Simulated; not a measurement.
# MnAs (zincblende): the equilibrium volume

Aim: the volume at which the pressure of MnAs (zincblende) vanishes. The start comes from a prototype table, not from a measured structure.

Method: DFT PBE, scalar-relativistic, plane waves, PAW.

1 further run of the same task is left out (set aside as unsound or not needed). Runs told in other sessions of the task aren't counted.

### Step 1. The structure to begin with

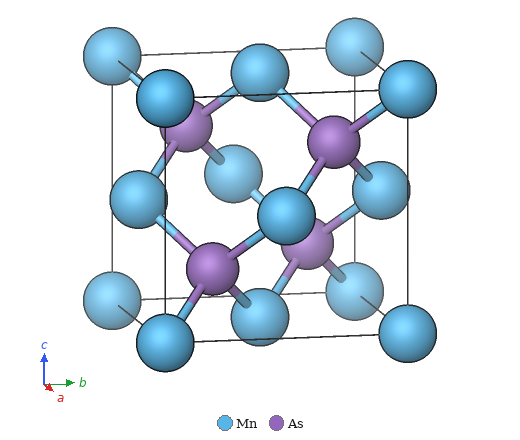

Start, viewed slightly off an axis; manganese blue, arsenic purple. Atoms on the faces are drawn again on the opposite ones. The cell drawn here is the conventional one.

Coordinates:

```cif
data_structure
_symmetry_space_group_name_H-M 'P 1'
_symmetry_Int_Tables_number 1
_cell_length_a 3.4643
_cell_length_b 3.4643
_cell_length_c 3.4643
_cell_angle_alpha 60.000
_cell_angle_beta 60.000
_cell_angle_gamma 60.000
_cell_volume 29.40
loop_
_atom_site_label
_atom_site_type_symbol
_atom_site_fract_x
_atom_site_fract_y
_atom_site_fract_z
_atom_site_occupancy
Mn1 Mn 0.00000 0.00000 0.00000 1
As1 As 0.25000 0.25000 0.25000 1
```

The moments start at Mn 3.50 μB.

### Step 2. The first run

Input file input.yaml:

```yaml
crystal:
  lattice:
    - [0.0, 2.4496598167, 2.4496598167]
    - [2.4496598167, 0.0, 2.4496598167]
    - [2.4496598167, 2.4496598167, 0.0]
  atoms:
    - { symbol: Mn, position: [0.0, 0.0, 0.0], spin: 3.5 }
    - { symbol: As, position: [0.25, 0.25, 0.25] }
basis:
  ecutwfc: 420
  ecutrho_ratio: 4
kpoints:
  mp_grid: { grid: [12, 12, 12] }
hamiltonian:
  xc: pbe
scf:
  occupations: { method: gaussian, width: 0.05 }
output:
  forces: true
  stress: true
  eigenvalues: true
  populations: true
magnetization:
  spin_polarized: true
```

On the command line:

```sh
> dft run input.yaml --threads 2 --pin off --max-ram 2662MiB --backend cpu --events-out ev --progress --plain --runs-dir out
```

What it wrote, shortened:

```text
Warning: RAYON_NUM_THREADS=2 ignored (pool sized by the plan → 2); use --threads N
[...]
Pseudopotentials: kind: paw
Pseudopotential: Mn, paw, valence charge 15, recommended cutoff 420 eV (normal), Mn.paw
Pseudopotential: As, paw, valence charge 15, recommended cutoff 420 eV (normal), As.paw
Functional definition: PBE
[...]
Crystal: 2 atoms, lattice volume = 29.400 Å³
Basis set: ecut = 420 eV, 561 PW (Γ), exchange–correlation on 48×48×48 points (8 copies of the dense FFT grid, shifted against one another)
Bands: 21, of which v1, the nominal top of the filled ones, is band 15 counted from 1 (14 counted from 0)
Symmetry: 24 space group operations
Space group: F-43m (ITA 216), of the structure as read, at distance tolerance 3.1e-5 Å
Magnetic group: BNS 216.74 (UNI 1576), of the structure as read, at distance tolerance 3.1e-5 Å
k-points: 72 of 1728 (time reversal used)
[...]
Starting moments: Σ|m| = 3.5 μB on 1 of 2 sites
[...]
SCF iter   1: F=—  HF=-8752.130715 eV  |F-HF|=—  |Δ(HF+E_count)|=         —  Δρ=1.08e-1 (↑1.08e-1 ↓5.42e-2)  dr2=1.39e0  dr2_m=1.56e0  M=2.176 μB ∫|m|=2.364 μB  β_m=0.30  ethr=3.10e-3  ⟨swp⟩=5.1  Hψ=13052  notcnv=0
[...]
spin=Collinear: Kerker preconditioning applied to the charge; magnetization (m = ρ↑ − ρ↓) channel mixes plain (no charge-response kernel on spin).
[...]
SCF iter  16: F=-8753.107742 eV  HF=-8753.107742 eV  |F-HF|=4.92e-9  |Δ(HF+E_count)|=   1.52e-9  Δρ=2.21e-6 (↑2.16e-6 ↓2.21e-6)  dr2=6.13e-9  dr2_m=1.43e-11  M=1.139 μB ∫|m|=1.323 μB  ethr=1.33e-11  ⟨swp⟩=6.6  Hψ=11639  notcnv=0
[...]
SCF converged after 16 iterations
Magnetization: 1.1392 μB (15.5696 up, 14.4304 down)
Absolute magnetization: 1.3206 μB (∫|ρ↑−ρ↓|, with the PAW one-centre terms)
Spin contamination: 0.0237 ħ² per cell (⟨S²⟩ above its minimum at these occupations)
Per-site moments (μB) at R_I (Å): [(1.0716721779126372, 0.8751053981555043), (-0.03863726446969029, 0.8751053981555043)]
Free energy (F): -8753.107742 eV
[...]
E sigma→0 (E₀):  -8753.105870 eV
Entropy (-TS):   -0.003744 eV (-1.872 meV/atom)
Fermi energy:    15.081895 eV
[...]
--- Forces (eV/Å), atoms counted from 1 ---
  atom   1  Mn     0.00000000     0.00000000    -0.00000000
  atom   2  As    -0.00000000     0.00000000    -0.00000000
[...]
--- Stress (GPa, compression-positive) ---
       46.559765      -0.000000       0.000000
        0.000000      46.559765      -0.000000
        0.000000      -0.000000      46.559765
  P = ⅓ Tr σ = 46.5598 GPa (465.598 kbar)
--- Band table (eV; the first three rows and the last of 144) ---
  k-point 0 ↑: bands = ["-64.3143", "-33.1647", "-33.1647", "-33.1647", "-20.2069", "-20.2069", "-20.2069", "-20.1913", "-20.1913", "1.4694", "11.3378", "11.3378", "11.3378", "13.6991", "13.6991", "21.3086", "21.3086", "21.3086", "21.6077", "24.1531", "24.1531"]
[...]
--- Löwdin populations: 2 sites ---
  site symbol       q [e]    m [muB]
     0     Mn     14.7669     1.2582
     1     As     15.0530    -0.1240
  spilling = 0.006003 (of n_electrons = 30.000000)
```

Wall time 9.6 s (2 threads of Arm Neoverse V1, shared host); peak memory 0.39 GiB.

Result: volume 14.700 Å³/atom, pressure 46.56 GPa, metallic, spin moments in the atoms' spheres Mn 1.07 μB.

### Step 3. Stepping to 16.464 Å³/atom

Input file input.yaml:

```yaml
crystal:
  lattice:
    - [0.0, 2.54396883, 2.54396883]
    - [2.54396883, 0.0, 2.54396883]
    - [2.54396883, 2.54396883, 0.0]
  atoms:
    - { symbol: Mn, position: [0.0, 0.0, 0.0], spin: 1.18 }
    - { symbol: As, position: [0.25, 0.25, 0.25] }
basis:
  ecutwfc: 420
  ecutrho_ratio: 4
kpoints:
  mp_grid: { grid: [12, 12, 12] }
hamiltonian:
  xc: pbe
scf:
  occupations: { method: gaussian, width: 0.05 }
output:
  forces: true
  stress: true
  eigenvalues: true
  populations: true
magnetization:
  spin_polarized: true
```

On the command line:

```sh
> dft run input.yaml --threads 2 --pin off --max-ram 2662MiB --backend cpu --events-out ev --progress --plain --runs-dir out
```

What it wrote:

```text
Warning: RAYON_NUM_THREADS=2 ignored (pool sized by the plan → 2); use --threads N
Engine: dft, aarch64-unknown-linux-gnu
[... 4 set-up lines as earlier in the session ...]
  parameter kappa = 0.804
  parameter beta = 0.06672455060314922
  exchange = pbe_x(kappa = kappa, mu = beta*pi^2/3)
  correlation = pbe_c(beta = beta)
Crystal: 2 atoms, lattice volume = 32.928 Å³
Basis set: ecut = 420 eV, 645 PW (Γ), exchange–correlation on 50×50×50 points (8 copies of the dense FFT grid, shifted against one another)
Bands: 20, of which v1, the nominal top of the filled ones, is band 15 counted from 1 (14 counted from 0)
[... 1 set-up line as earlier in the session ...]
Space group: F-43m (ITA 216), of the structure as read, at distance tolerance 3.2e-5 Å
Magnetic group: BNS 216.74 (UNI 1576), of the structure as read, at distance tolerance 3.2e-5 Å
k-points: 72 of 1728 (time reversal used)
Non-local potential: Mn, projectors of the file, l = 0: 3, l = 1: 2, l = 2: 3, l = 3: 1
Non-local potential: As, projectors of the file, l = 0: 2, l = 1: 2, l = 2: 3, l = 3: 1
PAW form: soft (Blöchl's): semilocal exchange-correlation on the pseudo side does not see the compensation charge
PAW one-centre angular grid: Mn, 590 points (default); XC on 64 Gauss nodes
PAW one-centre angular grid: As, 590 points (default); XC on 64 Gauss nodes
Initial density: superposition of atomic densities (chi_scale 0.1, normalization cell)
Starting moments: Σ|m| = 1.18 μB on 1 of 2 sites
Initial wavefunctions: pseudopotential atomic-orbital guess
Functional: x = pbe(κ = 0.804, μ = 0.2195149727645171), c = pbe(β = 0.06672455060314922)
SCF iter   1: F=—  HF=-8753.207471 eV  |F-HF|=—  |Δ(HF+E_count)|=         —  Δρ=9.50e-2 (↑5.04e-2 ↓9.50e-2)  dr2=1.09e0  dr2_m=1.43e0  M=2.170 μB ∫|m|=2.320 μB  β_m=0.30  ethr=3.10e-3  ⟨swp⟩=5.1  Hψ=12088  notcnv=0
Mixer restart at iter 1: flushing history
preconditioner: auto → Kerker (q_TF=auto, 2.686 Å⁻¹)  [metal: Δε(μ)=0.021 eV  Ē_g=8.412 eV  σ=0.050 eV  W_gap=0.22  n_scr=14 (ndim 8)  ℏωp=22.4 eV  f_vac=0.000  D(μ)=2.02/eV (n_scr^D=14)]
spin=Collinear: Kerker preconditioning applied to the charge; magnetization (m = ρ↑ − ρ↓) channel mixes plain (no charge-response kernel on spin).
SCF iter   2: F=—  HF=-8752.829250 eV  |F-HF|=—  |Δ(HF+E_count)|=   3.78e-1  Δρ=6.37e-2 (↑6.37e-2 ↓6.11e-2)  dr2=2.63e-1  dr2_m=1.11e0  M=2.279 μB ∫|m|=2.489 μB  β_m=0.65  ethr=3.10e-3  ⟨swp⟩=2.0  Hψ=4621  notcnv=0  defer=127
SCF iter   3: F=—  HF=-8753.524926 eV  |F-HF|=—  |Δ(HF+E_count)|=         —  Δρ=2.56e-2 (↑2.56e-2 ↓9.73e-3)  dr2=2.77e-1  dr2_m=6.70e-2  M=2.207 μB ∫|m|=2.503 μB  β_m=0.65  ethr=8.77e-4  ⟨swp⟩=2.6  Hψ=4605  notcnv=0  defer=128
Mixer restart at iter 3: flushing history
SCF iter   4: F=—  HF=-8753.816972 eV  |F-HF|=—  |Δ(HF+E_count)|=   2.92e-1  Δρ=1.09e-2 (↑6.73e-3 ↓1.09e-2)  dr2=1.10e-1  dr2_m=9.74e-3  M=2.039 μB ∫|m|=2.358 μB  β_m=0.71  ethr=8.77e-4  ⟨swp⟩=2.1  Hψ=4328  notcnv=0  defer=131
SCF iter   5: F=—  HF=-8753.857684 eV  |F-HF|=—  |Δ(HF+E_count)|=   4.07e-2  Δρ=1.00e-2 (↑5.83e-3 ↓1.00e-2)  dr2=5.37e-2  dr2_m=1.35e-2  M=1.956 μB ∫|m|=2.283 μB  β_m=0.52  ethr=3.67e-4  ⟨swp⟩=2.0  Hψ=4013  notcnv=0  defer=132
SCF iter   6: F=—  HF=-8753.858143 eV  |F-HF|=—  |Δ(HF+E_count)|=   4.59e-4  Δρ=1.03e-2 (↑1.03e-2 ↓2.79e-3)  dr2=1.84e-2  dr2_m=9.69e-3  M=1.852 μB ∫|m|=2.169 μB  β_m=0.61  ethr=1.79e-4  ⟨swp⟩=2.4  Hψ=4332  notcnv=0  defer=132
SCF iter   7: F=—  HF=-8753.851662 eV  |F-HF|=—  |Δ(HF+E_count)|=   6.48e-3  Δρ=1.90e-3 (↑1.90e-3 ↓9.05e-4)  dr2=1.83e-3  dr2_m=1.87e-4  M=1.854 μB ∫|m|=2.172 μB  β_m=0.80  ethr=6.12e-5  ⟨swp⟩=2.4  Hψ=5749  notcnv=0  defer=119
SCF iter   8: F=—  HF=-8753.852127 eV  |F-HF|=—  |Δ(HF+E_count)|=   4.65e-4  Δρ=1.18e-3 (↑1.18e-3 ↓6.13e-4)  dr2=1.90e-4  dr2_m=2.17e-4  M=1.860 μB ∫|m|=2.175 μB  β_m=0.90  ethr=6.11e-6  ⟨swp⟩=2.0  Hψ=4310  notcnv=0  defer=118
SCF iter   9: F=—  HF=-8753.852223 eV  |F-HF|=—  |Δ(HF+E_count)|=   9.59e-5  Δρ=3.79e-4 (↑3.43e-4 ↓3.79e-4)  dr2=1.41e-5  dr2_m=3.61e-5  M=1.856 μB ∫|m|=2.172 μB  β_m=0.95  ethr=6.34e-7  ⟨swp⟩=2.0  Hψ=3812  notcnv=0  defer=118
SCF iter  10: F=—  HF=-8753.852230 eV  |F-HF|=—  |Δ(HF+E_count)|=   6.66e-6  Δρ=1.41e-4 (↑3.56e-5 ↓1.41e-4)  dr2=5.58e-6  dr2_m=1.62e-6  M=1.858 μB ∫|m|=2.173 μB  β_m=0.86  ethr=4.69e-8  ⟨swp⟩=2.0  Hψ=4443  notcnv=0  defer=118
SCF iter  11: F=—  HF=-8753.852229 eV  |F-HF|=—  |Δ(HF+E_count)|=   2.89e-7  Δρ=5.62e-5 (↑2.58e-5 ↓5.62e-5)  dr2=4.31e-7  dr2_m=4.37e-7  M=1.859 μB ∫|m|=2.174 μB  β_m=0.93  ethr=1.86e-8  ⟨swp⟩=2.1  Hψ=4438  notcnv=0  defer=118
SCF iter  12: F=—  HF=-8753.852229 eV  |F-HF|=—  |Δ(HF+E_count)|=   1.91e-7  Δρ=1.25e-5 (↑1.25e-5 ↓1.21e-5)  dr2=1.69e-8  dr2_m=4.30e-8  M=1.859 μB ∫|m|=2.175 μB  β_m=0.97  ethr=1.44e-9  ⟨swp⟩=2.0  Hψ=4433  notcnv=0  defer=118
SCF iter  13: F=-8753.852229 eV  HF=-8753.852229 eV  |F-HF|=2.18e-8  |Δ(HF+E_count)|=   6.57e-9  Δρ=5.58e-6 (↑3.33e-6 ↓5.58e-6)  dr2=2.70e-8  dr2_m=5.81e-10  M=1.859 μB ∫|m|=2.175 μB  ethr=5.62e-11  ⟨swp⟩=5.1  Hψ=10360  notcnv=0
SCF 1 converged in 13 iterations: F = -8753.852229 eV  dr2 = 2.70e-8
SCF converged after 13 iterations
Magnetization: 1.8593 μB (15.9296 up, 14.0704 down)
Absolute magnetization: 2.1702 μB (∫|ρ↑−ρ↓|, with the PAW one-centre terms)
Spin contamination: 0.0607 ħ² per cell (⟨S²⟩ above its minimum at these occupations)
Per-site moments (μB) at R_I (Å): [(1.789835385780777, 0.9087959237015075), (-0.0785990487015031, 0.9087959237015075)]
Free energy (F): -8753.852229 eV
Harris-Foulkes:  -8753.852229 eV  (|F-HF|=2.18e-8)
Internal energy: -8753.849054 eV  (E = F + TS)
E sigma→0 (E₀):  -8753.850642 eV
Entropy (-TS):   -0.003176 eV (-1.588 meV/atom)
Fermi energy:    13.247847 eV
--- Per-component energies (eV) ---
  E_band       = -451.962555
  E_kinetic    = 417.289005
  E_local      = -3818.966703  (includes V_loc(G=0)·N_el)
  E_nonlocal   = -426.386829
  E_hartree    = 1837.123837
  E_xc         = -195.546676
  E_vxc        = -228.330463  (∫ρ·V_xc dr)
  E_paw        = -3137.131770  (= ΣΔE_a)
  E_vpaw       = -69.823784  (= ΣTr[D̂ρ^β])
  E_aug_tail   = -0.000001  (compensation charges beyond the density's cutoff)
  E_ewald      = -3430.229916
  E_smearing   = -0.003176  (= −TS)
  E_closure    = 0.000000  (closes the sum)
  Σ components = -8753.852229   (vs F -8753.852229, Δ=0.00e0)
--- Forces (eV/Å), atoms counted from 1 ---
  atom   1  Mn     0.00000000    -0.00000000     0.00000000
  atom   2  As    -0.00000000     0.00000000    -0.00000000
  max |Σ_I F_I| component: 2.78e-17 eV/Å
--- Stress (GPa, compression-positive) ---
       24.845778      -0.000000       0.000000
        0.000000      24.845778      -0.000000
        0.000000      -0.000000      24.845778
  P = ⅓ Tr σ = 24.8458 GPa (248.458 kbar)
--- Band table (eV; the first three rows and the last of 144) ---
  k-point 0 ↑: bands = ["-66.8471", "-35.6556", "-35.6556", "-35.6556", "-22.1195", "-22.1195", "-22.1195", "-22.1020", "-22.1020", "0.1020", "9.4309", "9.4309", "9.4309", "11.3673", "11.3673", "18.2539", "18.2539", "18.2539", "18.7245", "21.4167"]
  k-point 1 ↑: bands = ["-66.8470", "-35.6565", "-35.6557", "-35.6557", "-22.1200", "-22.1196", "-22.1196", "-22.1018", "-22.1018", "0.1936", "9.3242", "9.4601", "9.4601", "11.3550", "11.3550", "17.2070", "18.0433", "18.0433", "19.2827", "21.6704"]
  k-point 2 ↑: bands = ["-66.8467", "-35.6590", "-35.6560", "-35.6560", "-22.1215", "-22.1198", "-22.1198", "-22.1015", "-22.1015", "0.4578", "9.0324", "9.5340", "9.5340", "11.3371", "11.3371", "15.7205", "17.5612", "17.5612", "19.6543", "22.1677"]
  k-point 71 ↓: bands = ["-64.7921", "-33.6577", "-33.6553", "-33.6509", "-22.1463", "-22.1443", "-22.1406", "-22.1248", "-22.1237", "2.4922", "8.7829", "9.4716", "10.7711", "12.0593", "13.1231", "13.9115", "14.2553", "15.3526", "21.6176", "23.3399"]
--- Löwdin populations: 2 sites ---
  site symbol       q [e]    m [muB]
     0     Mn     14.5999     2.0505
     1     As     15.2239    -0.1998
  spilling = 0.005874 (of n_electrons = 30.000000)
```

Wall time 8.8 s (2 threads of Arm Neoverse V1, shared host); peak memory 0.4 GiB.

Read off: volume 16.464 Å³/atom, pressure 24.85 GPa, a metal on this mesh, spin moments in the atoms' spheres Mn 1.79; As -0.08 μB.

(Part 1 of 2 ends here.)
